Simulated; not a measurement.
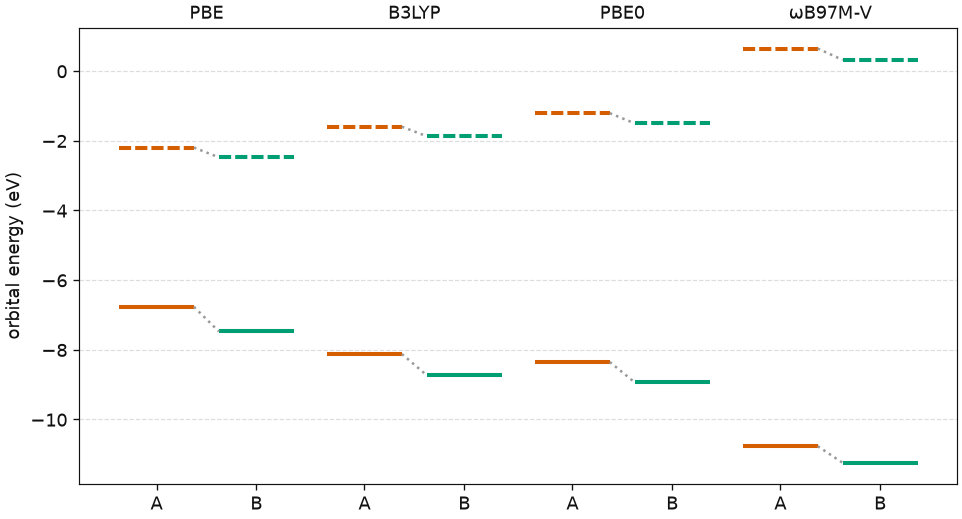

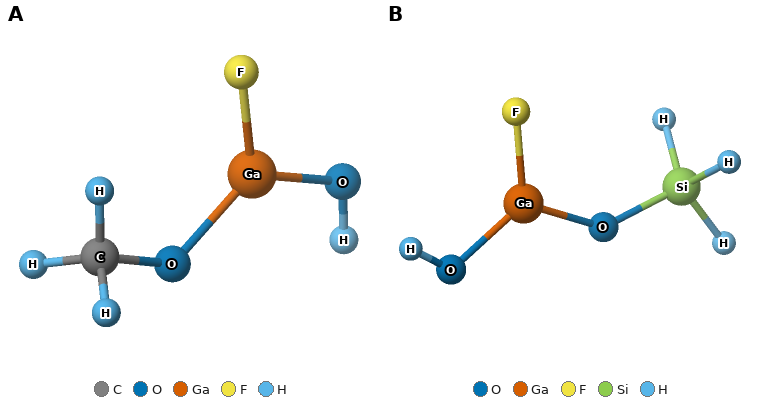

One change: A, CH₄FGaO₂ (SMILES C[O][Ga]([OH])[F]), becomes B, GaSiH₄O₂F (SMILES [OH][Ga]([F])[O][SiH3]). CH₃ on O is replaced by SiH₃. HOMO (solid) and LUMO (dashed) computed in def2-TZVPP at PBE0-D4/def2-TZVP geometries, both minima by their frequencies, gas phase. Empty levels above zero depend strongly on the basis.

What does the change do to HOMO and LUMO?

Answer. PBE: the HOMO falls by 0.71 eV, the LUMO falls by 0.28 eV, and the separation goes from 4.57 to 5.00 eV. B3LYP: the HOMO falls by 0.61 eV, the LUMO falls by 0.28 eV, and the separation goes from 6.52 to 6.86 eV. PBE0: the HOMO falls by 0.59 eV, the LUMO falls by 0.29 eV, and the separation goes from 7.14 to 7.44 eV. ωB97M-V: the HOMO falls by 0.48 eV, the LUMO falls by 0.33 eV, and the separation goes from 11.41 to 11.57 eV.

Do the functionals agree on the effect?

Answer. They agree on the direction for both levels; the HOMO shift lies between −0.71 and −0.48 eV and the LUMO shift between −0.33 and −0.28 eV, while the separations themselves differ by up to 6.8 eV between functionals.

Caveats: one conformer of each flexible molecule.
